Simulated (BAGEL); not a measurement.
# BGeSiH4F (SMILES F[SiH]1[BH][GeH2]1): a chain of runs

Aim: a single-point energy (HF/6-31G*), then the energy (NEVPT2(2,2)/6-31G*), then the energy (CASPT2(2,2)/6-31G*) of BGeSiH4F. 

The calculation is run with BAGEL 1.2.2.

2 further runs of the same task are left out: 2 set aside as unsound or not needed.

### Step 1. The system as given

BGeSiH4F: 8 atoms, total charge 0, spin state singlet. As SMILES, `F[SiH]1[BH][GeH2]1`. The B3–H6 distance was set to 3.323 Å, away from the relaxed value. At this shape a bond of the SMILES string is far longer than usual.

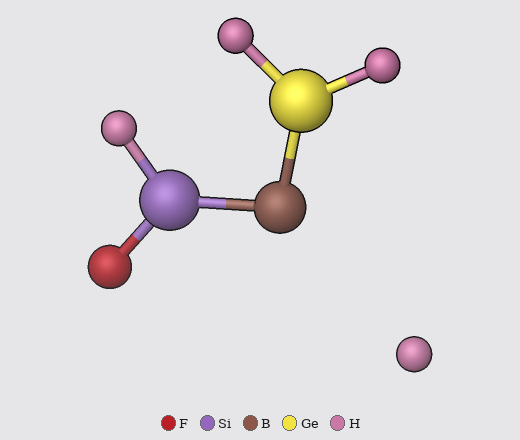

The structure, seen from a chosen angle (fluorine red, silicon purple, boron brown, germanium yellow, hydrogen pink).

### Step 2. The energy at HF/6-31G(d) (density fitting with svp-jkfit, spherical functions) (run 1)

File input.json:

```json
{ "bagel": [

{
  "title": "molecule",
  "basis": "6-31gs.json",
  "df_basis": "svp-jkfit",
  "geometry": [
    { "atom": "F", "xyz": [ -3.98240884, -2.03508386,  5.30778715 ] },
    { "atom": "Si", "xyz": [ -1.05711279, -2.13920777,  4.60291931 ] },
    { "atom": "B", "xyz": [  0.55690229, -0.96417606,  1.72524436 ] },
    { "atom": "Ge", "xyz": [  3.99072363, -1.85612679,  2.49757543 ] },
    { "atom": "H", "xyz": [  0.18670494, -3.40230071,  6.76665572 ] },
    { "atom": "H", "xyz": [ -1.48551371,  1.91637126, -3.46651360 ] },
    { "atom": "H", "xyz": [  4.79650285, -3.19140727,  4.94855021 ] },
    { "atom": "H", "xyz": [  6.35911738, -1.39862410,  0.87505658 ] }
  ]
},
{
  "title": "hf"
},
{
  "title": "print",
  "file": "orbitals.molden",
  "orbitals": true
}

]}
```

The basis set 6-31G* is read from a file made from the Basis Set Exchange's data (not shown).

Launch:

```bash
$ BAGEL_NUM_THREADS=1 BAGEL input.json > input.out
```

Log:

```text
* using 1 threads per process

  ===============================================================
  ===============================================================

  *** Geometry ***

  { "atom" : "F", "xyz" : [     -3.982409,     -2.035084,      5.307787 ] },
  { "atom" : "Si", "xyz" : [     -1.057113,     -2.139208,      4.602919 ] },
  { "atom" : "B", "xyz" : [      0.556902,     -0.964176,      1.725244 ] },
  { "atom" : "Ge", "xyz" : [      3.990724,     -1.856127,      2.497575 ] },
  { "atom" : "H", "xyz" : [      0.186705,     -3.402301,      6.766656 ] },
  { "atom" : "H", "xyz" : [     -1.485514,      1.916371,     -3.466514 ] },
  { "atom" : "H", "xyz" : [      4.796503,     -3.191407,      4.948550 ] },
  { "atom" : "H", "xyz" : [      6.359117,     -1.398624,      0.875057 ] },

  Number of auxiliary basis functions:      618

  Since a DF basis is specified, we compute 2- and 3-index integrals:
    o Being stored without compression. Storage requirement is 0.037 GB

  Number of basis functions:       86
  Number of electrons      :       64

    * METHOD: MOLECULE                             0.45

  *** RHF ***

  === Nuclear Repulsion ===
   279.8799566878

      * DIIS with orbital gradients will be used.

  === RHF iteration (6-31gs.json) ===
      0      -2489.97802109          0.01553586           0.13
      1      -2490.09006529          0.00990190           0.12
      2      -2490.14508793          0.00181488           0.12
      3      -2490.14801184          0.00109282           0.12
      4      -2490.14894347          0.00023682           0.12
      5      -2490.14900657          0.00006878           0.12
      6      -2490.14901279          0.00002700           0.12
      7      -2490.14901452          0.00000959           0.12
      8      -2490.14901471          0.00000469           0.12
      9      -2490.14901475          0.00000225           0.12
     10      -2490.14901475          0.00000132           0.12
     11      -2490.14901475          0.00000035           0.12
     12      -2490.14901476          0.00000016           0.12
     13      -2490.14901476          0.00000009           0.12
     14      -2490.14901476          0.00000005           0.12
     15      -2490.14901476          0.00000003           0.12
     16      -2490.14901476          0.00000002           0.12
     17      -2490.14901476          0.00000001           0.12
     18      -2490.14901476          0.00000000           0.12
    * SCF iteration converged.

    * Permanent dipole moment:
           (   -1.318549,     1.101404,    -1.824171) a.u.

    * METHOD: HF                                   2.60

    * METHOD: PRINT                                0.02

  ===============================================================
```

Wall time 3.3 s (1 thread of Arm Neoverse V1, shared host); peak memory 0.17 GiB.

### Step 3. A single-point energy at NEVPT2(2,2)/6-31G(d) (density fitting with svp-jkfit, spherical functions) (run 2)

File input.json:

```json
{ "bagel" : [

{
  "title" : "molecule",
  "basis" : "6-31gs.json",
  "df_basis" : "svp-jkfit",
  "angstrom" : false,
  "geometry" : [
    { "atom" : "F", "xyz" : [ -3.98240884, -2.03508386,  5.30778715 ] },
    { "atom" : "Si", "xyz" : [ -1.05711279, -2.13920777,  4.60291931 ] },
    { "atom" : "B", "xyz" : [  0.55690229, -0.96417606,  1.72524436 ] },
    { "atom" : "Ge", "xyz" : [  3.99072363, -1.85612679,  2.49757543 ] },
    { "atom" : "H", "xyz" : [  0.18670494, -3.40230071,  6.76665572 ] },
    { "atom" : "H", "xyz" : [ -1.48551371,  1.91637126, -3.46651360 ] },
    { "atom" : "H", "xyz" : [  4.79650285, -3.19140727,  4.94855021 ] },
    { "atom" : "H", "xyz" : [  6.35911738, -1.39862410,  0.87505658 ] }
  ]
},
{ "title" : "hf" },
{ "title" : "casscf", "nstate" : 1, "nact" : 2, "nclosed" : 31, "active" : [32, 33], "maxiter" : 200, "natocc" : true },
{ "title" : "nevpt2", "nstate" : 1, "nact" : 2, "nclosed" : 31, "active" : [32, 33], "maxiter" : 200, "natocc" : true, "ncore" : 16 },
{ "title" : "print", "file" : "orbitals.molden", "orbitals" : true }

]}
```

The basis set 6-31G* is read from a file made from the Basis Set Exchange's data (not shown).

Launch:

```bash
$ BAGEL_NUM_THREADS=1 BAGEL input.json > input.out
```

Log:

```text
* using 1 threads per process

  ===============================================================
  ===============================================================

  *** Geometry ***

  { "atom" : "F", "xyz" : [     -3.982409,     -2.035084,      5.307787 ] },
  { "atom" : "Si", "xyz" : [     -1.057113,     -2.139208,      4.602919 ] },
  { "atom" : "B", "xyz" : [      0.556902,     -0.964176,      1.725244 ] },
[... 4 lines of this table left out ...]
  { "atom" : "H", "xyz" : [      6.359117,     -1.398624,      0.875057 ] },

  Number of auxiliary basis functions:      618

  Since a DF basis is specified, we compute 2- and 3-index integrals:
    o Being stored without compression. Storage requirement is 0.037 GB

[... 18 lines left out ...]
    * SCF iteration converged.
[... 1 line left out ...]
    * Permanent dipole moment:
[... 27 lines left out ...]
    * Second-order optimization converged. *
[... 1 line left out ...]
     guess   0:   closed 1.                   open ..

  === FCI iteration ===

      0  0     -2490.12944574     9.28e-02      0.00
      1  0     -2490.26616322     1.60e-02      0.00
      2  0 *   -2490.26906873     2.82e-16      0.00

     * ci vector, state   0, <S^2> = 0.0000
       2.     0.7958796067
       .2    -0.6054549130

    * METHOD: CASSCF                               5.00

    * freezing 16 orbitals

  === DF-NEVPT2 calculation ===

    * 3-index integral transformation done
    * assembly done

      NEVPT2 correlation energy:   -0.5700283308      0.19

          (+0)     -0.5341630248
          (+0)'    -0.0055343200
          (+1)     -0.0062051037
          (+1)'    -0.0000000000
          (+2)     -0.0000304303
          (-1)     -0.0240248322
          (-1)'     0.0000000000
          (-2)     -0.0000706198

      NEVPT2 total energy:       -2490.8390970584

    * METHOD: NEVPT2                               0.40

    * METHOD: PRINT                                0.02

  ===============================================================
```

Wall time 8.7 s (1 thread of Arm Neoverse V1, shared host); peak memory 0.17 GiB.

### Step 4. A single-point energy at CASPT2(2,2)/6-31G(d) (density fitting with svp-jkfit, spherical functions) (run 3)

File caspt2.json:

```json
{ "bagel" : [

{
  "title" : "molecule",
  "basis" : "6-31gs.json",
  "df_basis" : "svp-jkfit",
  "geometry" : [
    { "atom" : "F", "xyz" : [    -3.98240884,    -2.03508386,     5.30778715 ] },
    { "atom" : "Si", "xyz" : [    -1.05711279,    -2.13920777,     4.60291931 ] },
    { "atom" : "B", "xyz" : [     0.55690229,    -0.96417606,     1.72524436 ] },
    { "atom" : "Ge", "xyz" : [     3.99072363,    -1.85612679,     2.49757543 ] },
    { "atom" : "H", "xyz" : [     0.18670494,    -3.40230071,     6.76665572 ] },
    { "atom" : "H", "xyz" : [    -1.48551371,     1.91637126,    -3.46651360 ] },
    { "atom" : "H", "xyz" : [     4.79650285,    -3.19140727,     4.94855021 ] },
    { "atom" : "H", "xyz" : [     6.35911738,    -1.39862410,     0.87505658 ] }
  ]
},

{ "title" : "hf", "charge" : 0 },

{ "title" : "casscf", "nstate" : 1, "nact" : 2, "nclosed" : 31, "charge" : 0, "active" : [32, 33], "maxiter" : 200, "natocc" : true },

{ "title" : "print", "file" : "orbitals.molden", "orbitals" : true },

{ "title" : "smith", "method" : "caspt2", "ms" : true, "xms" : true, "sssr" : true, "shift" : 0.2, "shift_imag" : true, "ncore" : 16 }

]}
```

The basis set 6-31G* is read from a file made from the Basis Set Exchange's data (not shown).

Launch:

```bash
$ BAGEL_NUM_THREADS=1 BAGEL caspt2.json > caspt2.out
```

Log:

```text
* using 1 threads per process

  ===============================================================
  ===============================================================

  *** Geometry ***

  { "atom" : "F", "xyz" : [     -3.982409,     -2.035084,      5.307787 ] },
  { "atom" : "Si", "xyz" : [     -1.057113,     -2.139208,      4.602919 ] },
  { "atom" : "B", "xyz" : [      0.556902,     -0.964176,      1.725244 ] },
[... 4 lines of this table left out ...]
  { "atom" : "H", "xyz" : [      6.359117,     -1.398624,      0.875057 ] },

  Number of auxiliary basis functions:      618

  Since a DF basis is specified, we compute 2- and 3-index integrals:
    o Being stored without compression. Storage requirement is 0.037 GB

[... 18 lines left out ...]
    * SCF iteration converged.
[... 1 line left out ...]
    * Permanent dipole moment:
[... 27 lines left out ...]
    * Second-order optimization converged. *
[... 9 lines left out ...]
     * ci vector, state   0, <S^2> = 0.0000
[... 16 lines left out ...]
    * Zeroth order energy : state  0       -0.3194722594
[... 4 lines left out ...]
       #      aibj      arbs      arbi      airj      risj      airs      arst      rist         Etot      error   time
[... 2 lines left out ...]
       0  -0.53097  -0.00010  -0.02698  -0.00714  -0.00006  -0.00553  -0.00000  -0.00000   -0.5707841  0.0003953   0.10
       1  -0.53099  -0.00010  -0.02702  -0.00715  -0.00006  -0.00560  -0.00000  -0.00000   -0.5709202  0.0000489   0.08
       2  -0.53099  -0.00010  -0.02702  -0.00715  -0.00006  -0.00560  -0.00000  -0.00000   -0.5709224  0.0000048   0.09
       3  -0.53099  -0.00010  -0.02702  -0.00715  -0.00006  -0.00560  -0.00000  -0.00000   -0.5709224  0.0000006   0.09

      ------------------------------------------------------------------------------------------------------------------

    * CASPT2 energy : state  0    -2490.8444118802
        w/o shift correction      -2490.8399911626
        reference weight              0.8394499098

    * METHOD: SMITH                                0.69

  ===============================================================
```

It took 9 s on 1 thread of Arm Neoverse V1, shared host; peak memory 0.21 GiB.

### Step 5. Outcome

```
                               quantity           value
         run 1, HF/6-31G*: total energy  -2490.14901 Eh
        run 1, HF/6-31G*: dipole moment          6.37 D
          run 1, HF/6-31G*: HOMO energy        -6.89 eV
          run 1, HF/6-31G*: LUMO energy        -0.92 eV
        run 1, HF/6-31G*: HOMO–LUMO gap         5.97 eV
run 2, NEVPT2(2,2)/6-31G*: total energy  -2490.83910 Eh
run 3, CASPT2(2,2)/6-31G*: total energy  -2490.84441 Eh
```
